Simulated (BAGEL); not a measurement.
# CH2GaNO (SMILES N#[C][GaH][OH]) at RI-MP2/def2-SVP (density fitting with qzvpp-jkfit)

What is the energy change on altering one bond length of CH2GaNO at RI-MP2/def2-SVP (density fitting with qzvpp-jkfit)? 

The calculation is run with BAGEL 1.2.2.

6 further runs of the same task are left out: 6 that didn't finish.

### 1 Starting point

The species is CH2GaNO (6 atoms), meant as a singlet with charge 0. SMILES: `N#[C][GaH][OH]`. The shape comes from GFN2-xTB, which is rough for such elements, and wasn't checked as a minimum. This is one conformer, not always the lowest.

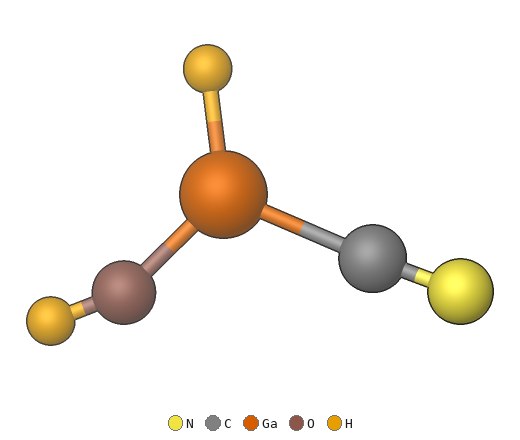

The structure, seen from a chosen angle (nitrogen yellow, carbon grey, gallium orange, oxygen brown, hydrogen amber).

### 2 The energy at RI-MP2/def2-SVP (density fitting with qzvpp-jkfit)

calc.json reads:

```json
{ "bagel" : [

{
  "title" : "molecule",
  "basis" : "svp",
  "df_basis" : "qzvpp-jkfit",
  "angstrom" : true,
  "geometry" : [
    { "atom" : "N", "xyz" : [    1.518790,   -1.865140,    1.378610 ] },
    { "atom" : "C", "xyz" : [    0.999460,   -1.077100,    0.727680 ] },
    { "atom" : "Ga", "xyz" : [    0.178360,    0.295220,   -0.447630 ] },
    { "atom" : "O", "xyz" : [   -1.410450,    0.651240,    0.004930 ] },
    { "atom" : "H", "xyz" : [    0.970070,    0.912550,   -1.616000 ] },
    { "atom" : "H", "xyz" : [   -2.256220,    1.083230,   -0.047590 ] }
  ]
},
{
  "title" : "hf"
},
{
  "title" : "mp2",
  "ncore" : 12
}

]}
```

The run is started by

```sh
$ BAGEL_NUM_THREADS=1 BAGEL calc.json > calc.out
```

What it wrote:

```text
* using 1 threads per process

  ===============================================================
  ===============================================================

  *** Geometry ***

  { "atom" : "N", "xyz" : [      2.870097,     -3.524604,      2.605195 ] },
  { "atom" : "C", "xyz" : [      1.888706,     -2.035424,      1.375116 ] },
  { "atom" : "Ga", "xyz" : [      0.337052,      0.557885,     -0.845898 ] },
  { "atom" : "O", "xyz" : [     -2.665364,      1.230665,      0.009316 ] },
  { "atom" : "H", "xyz" : [      1.833167,      1.724470,     -3.053797 ] },
  { "atom" : "H", "xyz" : [     -4.263638,      2.047008,     -0.089932 ] },

  Number of auxiliary basis functions:      531

  Since a DF basis is specified, we compute 2- and 3-index integrals:
    o Being stored without compression. Storage requirement is 0.030 GB

  Number of basis functions:       84
  Number of electrons      :       54

    * METHOD: MOLECULE                             0.29

  *** RHF ***

  === Nuclear Repulsion ===
   225.3869946721

      * DIIS with orbital gradients will be used.

  === RHF iteration (svp) ===
      0      -2090.95739816          0.02287366           0.09
      1      -2091.08587642          0.01823017           0.09
      2      -2091.22644325          0.00182432           0.08
      3      -2091.22834151          0.00096746           0.09
      4      -2091.22883001          0.00019780           0.09
      5      -2091.22885636          0.00005833           0.09
      6      -2091.22886004          0.00002458           0.09
      7      -2091.22886097          0.00001241           0.08
      8      -2091.22886117          0.00000731           0.08
      9      -2091.22886126          0.00000389           0.09
     10      -2091.22886129          0.00000247           0.09
     11      -2091.22886129          0.00000059           0.08
     12      -2091.22886129          0.00000029           0.08
     13      -2091.22886129          0.00000010           0.08
     14      -2091.22886129          0.00000005           0.08
     15      -2091.22886129          0.00000003           0.08
     16      -2091.22886129          0.00000002           0.08
     17      -2091.22886129          0.00000001           0.09
    * SCF iteration converged.

    * Permanent dipole moment:
           (    0.878189,    -1.347327,     1.119608) a.u.

    * METHOD: HF                                   1.81

  *** RHF ***

  === Nuclear Repulsion ===
   225.3869946721

      * DIIS with orbital gradients will be used.

  === RHF iteration (svp) ===
      0      -2091.22886129          0.00000001           0.09
    * SCF iteration converged.

    * Permanent dipole moment:
           (    0.878189,    -1.347328,     1.119608) a.u.

  === DF-MP2 calculation ===

    * freezing 12 orbitals
    * 3-index integral transformation done
    * assembly done

      MP2 correlation energy:   -0.6693512281      0.05

      MP2 total energy:       -2091.8982125212

    * METHOD: MP2                                  0.23

  ===============================================================
```

It took 2.5 s on 1 thread of Arm Neoverse V1, shared host; peak memory 0.13 GiB.

### 3 The distorted shape, same level

input.json reads:

```json
{ "bagel" : [

{
  "title" : "molecule",
  "basis" : "svp",
  "df_basis" : "qzvpp-jkfit",
  "angstrom" : "true",
  "geometry" : [
    { "atom" : "N", "xyz" : [    1.772517,   -1.994735,    1.394366 ] },
    { "atom" : "C", "xyz" : [    1.253187,   -1.206695,    0.743436 ] },
    { "atom" : "Ga", "xyz" : [    0.432087,    0.165625,   -0.431874 ] },
    { "atom" : "O", "xyz" : [   -1.156723,    0.521645,    0.020686 ] },
    { "atom" : "H", "xyz" : [    1.223797,    0.782955,   -1.600244 ] },
    { "atom" : "H", "xyz" : [   -2.256220,    1.083230,   -0.047590 ] }
  ]
},
{
  "title" : "hf"
},
{
  "title" : "mp2",
  "ncore" : 12
}

]}
```

The run is started by

```sh
$ BAGEL_NUM_THREADS=1 BAGEL input.json > input.out
```

What it wrote:

```text
* using 1 threads per process

  ===============================================================
  ===============================================================

  *** Geometry ***

  { "atom" : "N", "xyz" : [      3.349572,     -3.769503,      2.634970 ] },
  { "atom" : "C", "xyz" : [      2.368180,     -2.280323,      1.404890 ] },
  { "atom" : "Ga", "xyz" : [      0.816526,      0.312986,     -0.816124 ] },
  { "atom" : "O", "xyz" : [     -2.185890,      0.985766,      0.039091 ] },
  { "atom" : "H", "xyz" : [      2.312641,      1.479571,     -3.024023 ] },
  { "atom" : "H", "xyz" : [     -4.263638,      2.047008,     -0.089932 ] },

  Number of auxiliary basis functions:      531

  Since a DF basis is specified, we compute 2- and 3-index integrals:
    o Being stored without compression. Storage requirement is 0.030 GB

  Number of basis functions:       84
  Number of electrons      :       54

    * METHOD: MOLECULE                             0.28

  *** RHF ***

  === Nuclear Repulsion ===
   223.6491721066

      * DIIS with orbital gradients will be used.

  === RHF iteration (svp) ===
      0      -2090.88181211          0.02320818           0.08
      1      -2090.99606533          0.01965495           0.08
      2      -2091.16733771          0.00171768           0.08
      3      -2091.16949277          0.00066331           0.08
      4      -2091.16975939          0.00024240           0.08
      5      -2091.16979537          0.00008170           0.08
      6      -2091.16980168          0.00002826           0.08
      7      -2091.16980308          0.00001059           0.08
      8      -2091.16980328          0.00000620           0.08
      9      -2091.16980334          0.00000338           0.09
     10      -2091.16980336          0.00000125           0.08
     11      -2091.16980336          0.00000062           0.08
     12      -2091.16980336          0.00000025           0.08
     13      -2091.16980336          0.00000015           0.09
     14      -2091.16980336          0.00000006           0.08
     15      -2091.16980336          0.00000002           0.08
     16      -2091.16980336          0.00000001           0.08
     17      -2091.16980336          0.00000001           0.08
    * SCF iteration converged.

    * Permanent dipole moment:
           (    1.106526,    -1.452500,     1.119977) a.u.

    * METHOD: HF                                   1.74

  *** RHF ***

  === Nuclear Repulsion ===
   223.6491721066

      * DIIS with orbital gradients will be used.

  === RHF iteration (svp) ===
      0      -2091.16980336          0.00000001           0.08
    * SCF iteration converged.

    * Permanent dipole moment:
           (    1.106526,    -1.452500,     1.119977) a.u.

  === DF-MP2 calculation ===

    * freezing 12 orbitals
    * 3-index integral transformation done
    * assembly done

      MP2 correlation energy:   -0.6800098766      0.05

      MP2 total energy:       -2091.8498132376

    * METHOD: MP2                                  0.22

  ===============================================================
```

Run time: 2.4 s. Hardware: 1 thread of Arm Neoverse V1, shared host; peak memory 0.13 GiB.

### 4 Outcome

Level: RI-MP2/def2-SVP (density fitting with qzvpp-jkfit), 12 core orbitals frozen.

| quantity | value |
| --- | --- |
| first shape: total energy | -2091.89821 Eh |
| first shape: correlation energy (12 core orbitals frozen) | -669.4 mEh |
| distorted shape: total energy | -2091.84981 Eh |
| distorted shape: correlation energy (12 core orbitals frozen) | -680.0 mEh |
| energy change with the O4–H6 bond stretched from 0.951 to 1.237 Å | 1.317 eV |

What this shows: With the O4–H6 bond stretched from 0.951 to 1.237 Å the energy rises by 1.32 eV (127 kJ/mol). The first shape isn't relaxed at this level, so the change isn't measured from a minimum.
